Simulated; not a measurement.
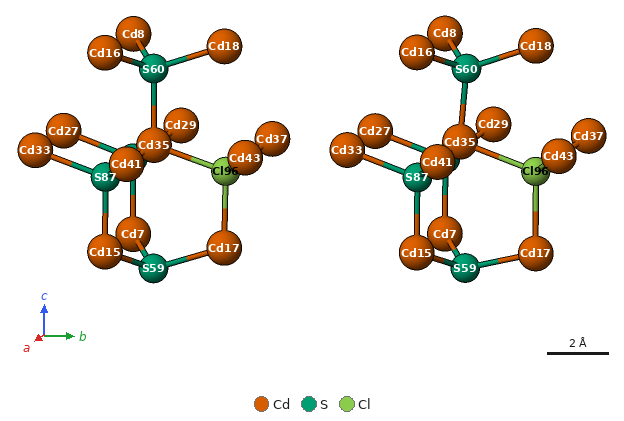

Two geometries of a defect cell of composition Cd48S47Cl, drawn at one scale. One is the start of a relaxation, the other its converged end. A ball-and-stick model of the atoms within 4.2 Å of the atom that moves most (axes of the cell of the calculation (origin shifted)), seen slightly off an axis.

All numbers below come from DFT, PBEsol, PAW, plane waves. Set-up: plane-wave cutoff 420 eV; k-point mesh 1 × 1 × 1; mesh shifted by (0.25, 0.25, 0.25); collinear spin; atoms relaxed in a fixed cell; force threshold 0.03 eV/Å; at most 80 steps.

Question: Which one is relaxed?

Answer: The right one is the relaxed one. A Cd atom moves most: 0.24 Å roughly along [0 −2 1]. Largest moves by element: Cd 0.24 Å, S 0.08 Å, Cl 0.07 Å. The cell doesn't change. Some distances before and after: Cd–Cl 2.485 → 2.733 Å, Cd–Cl 2.536 → 2.746 Å, Cd–Cl 2.577 → 2.765 Å, Cd–Cl 2.568 → 2.744 Å. Bond angles that change, for instance: S–Cd–Cl 111.6° → 104.2°, Cd–S–Cd 110.8° → 104.1°, S–Cd–S 107.4° → 113.9°. Over 2 accepted moves (3 points after the start) the energy falls by 0.827 eV per cell of the calculation. Largest force component: 0.94 eV/Å at the start, 0.025 eV/Å at the end. 1 step only repeated the SCF at the same geometry. The program noted that the starting moments weren't kept.

Cost: the PBEsol relaxation behind this (96 atoms in its input) took 20 s (wall time) on one NVIDIA GB300 GPU, with 8 threads of Arm Neoverse V2. Command: `dft run in.yaml --threads 8 --pin off --max-ram 118750MiB --runs-dir r --events-out ev --progress --plain --backend cuda --devices 0,`. The host was shared with other jobs. The program was a development build.
